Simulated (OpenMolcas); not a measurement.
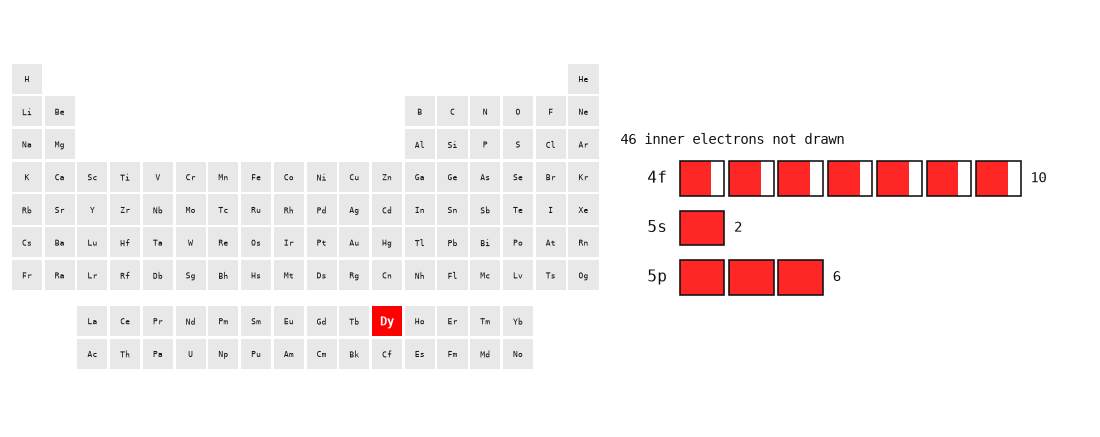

Left, the place of dysprosium in the periodic table; right, the outer shells of the leading configuration of the lowest level: a box for each of the 2l + 1 orbitals, shaded by the share of the shell that is filled, with the electron count at the right.

Multiconfigurational calculation: Dy²⁺ complex (part 1 of 2)

- system: Dy²⁺ with 7 ligands (Cl; pentagonal bipyramid, 2.85 Å), neutralised by 7 outer point charges of +0.71 e, whose field is part of the energies.
- method: state-averaged CASSCF, active space 10 electrons in the shell 4f, basis ANO-RCC-VDZP on the metal and ANO-RCC-VDZP on the ligands, DKH2 scalar Hamiltonian, spin-orbit coupling by RASSI with atomic mean-field integrals (OpenMolcas)

### Input
```
&GATEWAY
Coord
8

Dy 0.0 0.0 0.0
Cl 2.850000 0.000000 0.000000
Cl 0.880698 2.710511 0.000000
Cl -2.305698 1.675188 0.000000
Cl -2.305698 -1.675188 0.000000
Cl 0.880698 -2.710511 0.000000
Cl 0.000000 0.000000 2.650500
Cl 0.000000 0.000000 -2.650500
Basis=Dy.ANO-RCC-VDZP,Cl.ANO-RCC-VDZP
Group=NoSym
NoMove
AngMom=0.0 0.0 0.0
AMFI
RICD
XField
7 Angstrom 0
6.050000 0.000000 0.000000 0.714286
1.869552 5.753892 0.000000 0.714286
-4.894552 3.556101 0.000000 0.714286
-4.894552 -3.556101 0.000000 0.714286
1.869552 -5.753892 0.000000 0.714286
0.000000 0.000000 5.850500 0.714286
0.000000 0.000000 -5.850500 0.714286
&SEWARD
&RASSCF
FileOrb=start.orb
Symmetry=1
Spin=5
nActEl=10 0 0
Inactive=90
Ras2=7
CIRoot=35 35 1
SDav=35
CIMx=300
Iter=150 100
PrWF=0.3
OrbListing=Nothing
MaxOrb=0
LevShft=1.0
>>> COPY $Project.JobIph JOB001
&RASSCF
FileOrb=start.orb
Symmetry=1
Spin=3
nActEl=10 0 0
Inactive=90
Ras2=7
CIRoot=162 162 1
SDav=210
CIMx=300
Iter=150 100
PrWF=0.3
OrbListing=Nothing
MaxOrb=0
CIOnly
LevShft=1.0
>>> COPY $Project.JobIph JOB002
&RASSCF
FileOrb=start.orb
Symmetry=1
Spin=1
nActEl=10 0 0
Inactive=90
Ras2=7
CIRoot=162 162 1
SDav=196
CIMx=300
Iter=150 100
PrWF=0.3
OrbListing=Nothing
MaxOrb=0
CIOnly
LevShft=1.0
>>> COPY $Project.JobIph JOB003
&RASSI
NrOfJobIphs=3 33 106 31
1 2 3 4 5 6 7 8 9 10 11 12 13 14 15 16 17 18 19 20 21 22 23 24 25 26 27
28 29 30 31 32 33
1 2 3 4 5 6 7 8 9 10 11 12 13 14 15 16 17 18 19 20 21 22 23 24 25 26 27
28 29 30 31 32 33 34 35 36 37 38 39 40 41 42 43 44 45 46 47 48 49 50 51
52 53 54 55 56 57 58 59 60 61 62 63 64 65 66 67 68 69 70 71 72 73 74 75
76 77 78 79 80 81 82 83 84 85 86 87 88 89 90 91 92 93 94 95 96 97 98 99
100 101 102 103 104 105 106
1 2 3 4 5 6 7 8 9 10 11 12 13 14 15 16 17 18 19 20 21 22 23 24 25 26 27
28 29 30 31
IphNames
JOB001
JOB002
JOB003
EJob
SpinOrbit
DIPRint=1.0
SOCoupling=1000.0
Subsets=2
Property=9
'ANGMOM' 1 'ANGMOM' 2 'ANGMOM' 3 'MLTPL  1' 1 'MLTPL  1' 2 'MLTPL  1' 3
'AMFI' 1 'AMFI' 2 'AMFI' 3
SOProperty=3
'ANGMOM' 1 'ANGMOM' 2 'ANGMOM' 3
```

The file start.orb holds starting orbitals from an earlier step. A driver script formed the levels outside the program, from RASSI's spin-orbit matrix and the active-space energies, averaged over the components of each term or state.

Hardware: 1 thread of AMD EPYC (Zen 5), 16 GiB of memory available, shared host.

Launched with:
```bash
OMP_NUM_THREADS=1 MOLCAS_MEM=2457 MOLCAS_PROJECT=a pymolcas a.inp > a.log  # once for each step of the input, in one work folder
```

### Log (extracts)
```
--- SEWARD ---
Basis set label: DY.ANO-RCC...7S6P4D2F1G.

      Electronic valence basis set:
      ------------------
      Associated Effective Charge  66.000000 au
      Associated Actual Charge     66.000000 au
      Nuclear Model: Point charge

      Shell  nPrim  nBasis  Cartesian Spherical Contaminant
         s      25       7        X
         p      22       6        X
         d      15       4                 X
         f      11       2                 X
         g       4       1                 X
                  Relativistic Douglas-Kroll-Hess integrals:
                    - DKH order of Hamiltonian: 2
                    - DKH order of Properties : 0
                  Atomic mean-field integrals
--- RASSCF ---
Wave function specifications:
      -----------------------------

      Number of closed shell electrons         180
      Number of electrons in active shells      10
      Max number of holes in RAS1 space          0
      Max nr of electrons in RAS3 space          0
      Number of inactive orbitals               90
      Number of active orbitals                  7
      Number of secondary orbitals              97
      Spin quantum number                      2.0
      State symmetry                             1
Orbital specifications:
      -----------------------

      Symmetry species                           1
                                                 a
      Frozen orbitals                            0
      Inactive orbitals                         90
      Active orbitals                            7
      RAS1 orbitals                              0
      RAS2 orbitals                              7
      RAS3 orbitals                              0
      Secondary orbitals                        97
      Deleted orbitals                           0
      Number of basis functions                194
      Number of CSFs                            35
      Number of root(s) required                35
      Iter CI   SX   CI       RASSCF       Energy    max ROT     max BLB   max BLB  Level Ln srch  Step   QN
          iter iter root      energy       change     param      element    value   shift minimum  type update
 Nr of preliminary CI iterations:   1
      Total energies have been shifted. Add               -15000.00 au
        1   1   13    0  -374.17169545    0.00E+00  -4.39E-02   72 171 1 -1.66E-01*  0.78   0.00    SX    NO
        2   1   12    0  -374.50607873   -3.34E-01* -2.07E-02   91 103 1  8.39E-02*  0.75   0.00    SX    NO
        3   1   13    0  -374.56656437   -6.05E-02*  1.63E-02   94 106 1 -7.50E-02*  0.76   0.00    SX    NO
        4   1   12    0  -374.57875442   -1.22E-02* -1.34E-02   92 104 1  6.32E-02*  0.70   0.00    SX    NO
        5   1   12    0  -374.58293448   -4.18E-03*  5.70E-03   94 106 1 -5.66E-02*  0.75   0.62    QN   YES
        6   1   11    0  -374.58739624   -4.46E-03*  2.74E-03   94 106 1 -7.91E-03*  0.71   1.27    QN   YES
        7   1   11    0  -374.58817225   -7.76E-04*  1.24E-03   96 108 1  2.85E-03*  0.70   1.46    LS   YES
        8   1   11    0  -374.58825657   -8.43E-05* -1.03E-03   95 107 1  7.47E-03*  0.70   1.01    QN   YES
        9   1   10    0  -374.58836881   -1.12E-04* -5.78E-04   94 106 1  2.19E-03*  0.70   1.56    LS   YES
       10   1    9    0  -374.58838550   -1.67E-05*  6.61E-04   97 102 1  9.66E-04*  0.71   1.01    QN   YES
       11   1    9    0  -374.58839545   -9.96E-06*  7.06E-04   97 102 1  7.71E-04*  0.71   2.07    LS   YES
       12   1    8    0  -374.58839972   -4.27E-06* -5.12E-04   91  98 1 -5.62E-04*  0.71   1.15    QN   YES
       13   1    8    0  -374.58840106   -1.33E-06* -7.66E-04   91  98 1 -4.14E-04*  0.71   2.50    LS   YES
       14   1    8    0  -374.58840170   -6.39E-07* -1.39E-04   91  98 1 -1.93E-04*  0.70   0.89    QN   YES
       15   1    7    0  -374.58840218   -4.84E-07* -1.94E-04   97 102 1  1.56E-04*  0.71   2.40    LS   YES
       16   1    8    0  -374.58840229   -1.14E-07*  1.47E-04   16 129 1 -1.47E-04*  0.71   0.67    QN   YES
       17   1    7    0  -374.58840245   -1.60E-07* -1.59E-04   91  98 1 -6.02E-05   0.71   1.51    QN   YES
       18   1    6    0  -374.58840250   -4.58E-08*  4.87E-05   81 100 1  1.61E-05   0.71   2.50    QN   YES
       19   1    5    0  -374.58840249    1.26E-08*  3.08E-05   16 129 1  7.17E-06   0.71   0.10    LS   YES
       20   1    5    0  -374.58840248    4.96E-09  -2.55E-05   81 100 1  1.19E-05   0.71  -0.10    QN   YES
      Convergence after 20 iterations
       21   1    5    0  -374.58840249   -3.54E-09  -2.55E-05   81 183 1  4.81E-06   0.71  -0.10    QN   YES
      Natural orbitals and occupation numbers for root  1
      sym 1:   1.765977   1.533729   1.234023   1.239243   1.234023   1.227028   1.765977
      Natural orbitals and occupation numbers for root  2
      sym 1:   1.234022   1.227029   1.765976   1.239243   1.765977   1.533728   1.234025
      Natural orbitals and occupation numbers for root  3
      sym 1:   1.499987   1.500000   1.505602   1.000000   1.494398   1.500013   1.500000
::    RASSCF root number  1 Total energy: -15374.66298571
::    RASSCF root number  2 Total energy: -15374.66298571
::    RASSCF root number  3 Total energy: -15374.66297256
::    RASSCF root number  4 Total energy: -15374.66297256
::    RASSCF root number  5 Total energy: -15374.66294535
::    RASSCF root number  6 Total energy: -15374.66294535
::    RASSCF root number  7 Total energy: -15374.66294532
::    RASSCF root number  8 Total energy: -15374.66294532
::    RASSCF root number  9 Total energy: -15374.66291747
::    RASSCF root number 10 Total energy: -15374.66277639
::    RASSCF root number 11 Total energy: -15374.66277639
::    RASSCF root number 12 Total energy: -15374.66261691
::    RASSCF root number 13 Total energy: -15374.66261290
::    RASSCF root number 14 Total energy: -15374.58852729
::    RASSCF root number 15 Total energy: -15374.58852729
::    RASSCF root number 16 Total energy: -15374.58841360
::    RASSCF root number 17 Total energy: -15374.58840294
::    RASSCF root number 18 Total energy: -15374.58837531
::    RASSCF root number 19 Total energy: -15374.58837531
::    RASSCF root number 20 Total energy: -15374.58830688
::    RASSCF root number 21 Total energy: -15374.58830688
::    RASSCF root number 22 Total energy: -15374.54612580
::    RASSCF root number 23 Total energy: -15374.54612580
::    RASSCF root number 24 Total energy: -15374.54607198
::    RASSCF root number 25 Total energy: -15374.54607198
::    RASSCF root number 26 Total energy: -15374.54568545
::    RASSCF root number 27 Total energy: -15374.54568545
::    RASSCF root number 28 Total energy: -15374.54567749
::    RASSCF root number 29 Total energy: -15374.54567749
::    RASSCF root number 30 Total energy: -15374.54547720
--- RASSCF ---
Wave function specifications:
      -----------------------------

      Number of closed shell electrons         180
      Number of electrons in active shells      10
      Max number of holes in RAS1 space          0
      Max nr of electrons in RAS3 space          0
      Number of inactive orbitals               90
      Number of active orbitals                  7
      Number of secondary orbitals              97
      Spin quantum number                      1.0
      State symmetry                             1
Orbital specifications:
      -----------------------

      Symmetry species                           1
                                                 a
      Frozen orbitals                            0
      Inactive orbitals                         90
      Active orbitals                            7
      RAS1 orbitals                              0
      RAS2 orbitals                              7
      RAS3 orbitals                              0
      Secondary orbitals                        97
      Deleted orbitals                           0
      Number of basis functions                194
      Number of CSFs                           210
      Number of root(s) required               162
      Iter CI   SX   CI       RASSCF       Energy    max ROT     max BLB   max BLB  Level Ln srch  Step   QN
          iter iter root      energy       change     param      element    value   shift minimum  type update
 Nr of preliminary CI iterations:   1
        1   1    0    0-15374.48758445    0.00E+00   0.00E+00   96 108 1 -9.62E-03*  0.00   0.00    SX    NO
      Natural orbitals and occupation numbers for root  1
      sym 1:   1.397827   1.418857   1.467695   1.430476   1.467695   1.419616   1.397833
      Natural orbitals and occupation numbers for root  2
      sym 1:   1.397833   1.419616   1.467695   1.430476   1.467695   1.418857   1.397827
      Natural orbitals and occupation numbers for root  3
      sym 1:   1.445757   1.437219   1.399015   1.436016   1.399015   1.437219   1.445757
::    RASSCF root number  1 Total energy: -15374.57469315
::    RASSCF root number  2 Total energy: -15374.57469315
::    RASSCF root number  3 Total energy: -15374.57459048
::    RASSCF root number  4 Total energy: -15374.57457858
::    RASSCF root number  5 Total energy: -15374.57457858
::    RASSCF root number  6 Total energy: -15374.57454588
::    RASSCF root number  7 Total energy: -15374.57454588
::    RASSCF root number  8 Total energy: -15374.57452184
::    RASSCF root number  9 Total energy: -15374.57452184
::    RASSCF root number 10 Total energy: -15374.57450069
::    RASSCF root number 11 Total energy: -15374.57450069
::    RASSCF root number 12 Total energy: -15374.57445964
::    RASSCF root number 13 Total energy: -15374.57445964
::    RASSCF root number 14 Total energy: -15374.57445823
::    RASSCF root number 15 Total energy: -15374.57445061
::    RASSCF root number 16 Total energy: -15374.54994157
::    RASSCF root number 17 Total energy: -15374.54994157
::    RASSCF root number 18 Total energy: -15374.54993217
::    RASSCF root number 19 Total energy: -15374.54993217
::    RASSCF root number 20 Total energy: -15374.54991274
::    RASSCF root number 21 Total energy: -15374.54988061
::    RASSCF root number 22 Total energy: -15374.54988061
::    RASSCF root number 23 Total energy: -15374.54981054
::    RASSCF root number 24 Total energy: -15374.54980645
::    RASSCF root number 25 Total energy: -15374.54979875
::    RASSCF root number 26 Total energy: -15374.54979875
::    RASSCF root number 27 Total energy: -15374.54059032
::    RASSCF root number 28 Total energy: -15374.54059032
::    RASSCF root number 29 Total energy: -15374.54054011
::    RASSCF root number 30 Total energy: -15374.54054011
--- RASSCF ---
Wave function specifications:
      -----------------------------

      Number of closed shell electrons         180
      Number of electrons in active shells      10
      Max number of holes in RAS1 space          0
      Max nr of electrons in RAS3 space          0
      Number of inactive orbitals               90
      Number of active orbitals                  7
      Number of secondary orbitals              97
      Spin quantum number                      0.0
      State symmetry                             1
Orbital specifications:
      -----------------------

      Symmetry species                           1
                                                 a
      Frozen orbitals                            0
      Inactive orbitals                         90
      Active orbitals                            7
      RAS1 orbitals                              0
      RAS2 orbitals                              7
      RAS3 orbitals                              0
      Secondary orbitals                        97
      Deleted orbitals                           0
      Number of basis functions                194
      Number of CSFs                           196
      Number of root(s) required               162
      Iter CI   SX   CI       RASSCF       Energy    max ROT     max BLB   max BLB  Level Ln srch  Step   QN
          iter iter root      energy       change     param      element    value   shift minimum  type update
 Nr of preliminary CI iterations:   1
        1   1    0    0-15374.41272773    0.00E+00   0.00E+00   96 108 1 -1.64E-02*  0.00   0.00    SX    NO
      Natural orbitals and occupation numbers for root  1
      sym 1:   1.321627   1.306348   1.820319   1.102617   1.820319   1.307144   1.321626
      Natural orbitals and occupation numbers for root  2
      sym 1:   1.321626   1.307144   1.820319   1.102617   1.820319   1.306348   1.321627
      Natural orbitals and occupation numbers for root  3
      sym 1:   1.369917   1.388234   1.612234   1.259669   1.611793   1.388237   1.369917
::    RASSCF root number  1 Total energy: -15374.52075604
::    RASSCF root number  2 Total energy: -15374.52075604
::    RASSCF root number  3 Total energy: -15374.52069773
::    RASSCF root number  4 Total energy: -15374.52069773
::    RASSCF root number  5 Total energy: -15374.52054536
::    RASSCF root number  6 Total energy: -15374.52054429
::    RASSCF root number  7 Total energy: -15374.52044766
::    RASSCF root number  8 Total energy: -15374.52044766
::    RASSCF root number  9 Total energy: -15374.52042551
::    RASSCF root number 10 Total energy: -15374.52042551
::    RASSCF root number 11 Total energy: -15374.52039590
::    RASSCF root number 12 Total energy: -15374.52038674
::    RASSCF root number 13 Total energy: -15374.52038673
::    RASSCF root number 14 Total energy: -15374.52037228
::    RASSCF root number 15 Total energy: -15374.52037228
::    RASSCF root number 16 Total energy: -15374.52036980
::    RASSCF root number 17 Total energy: -15374.52036980
::    RASSCF root number 18 Total energy: -15374.50464169
::    RASSCF root number 19 Total energy: -15374.50464169
::    RASSCF root number 20 Total energy: -15374.50424434
::    RASSCF root number 21 Total energy: -15374.50424434
::    RASSCF root number 22 Total energy: -15374.50396443
::    RASSCF root number 23 Total energy: -15374.49220781
::    RASSCF root number 24 Total energy: -15374.49208056
::    RASSCF root number 25 Total energy: -15374.49208056
::    RASSCF root number 26 Total energy: -15374.49195516
::    RASSCF root number 27 Total energy: -15374.49195516
::    RASSCF root number 28 Total energy: -15374.49180416
::    RASSCF root number 29 Total energy: -15374.49180416
::    RASSCF root number 30 Total energy: -15374.49173705
```

(Continued in part 2.) Outcome of the run: converged.

The OpenMolcas run behind this (8 atoms in its input) took 2.3 min (wall time) on one thread of AMD EPYC 9R45 (Zen 5). The machine was shared with other jobs.
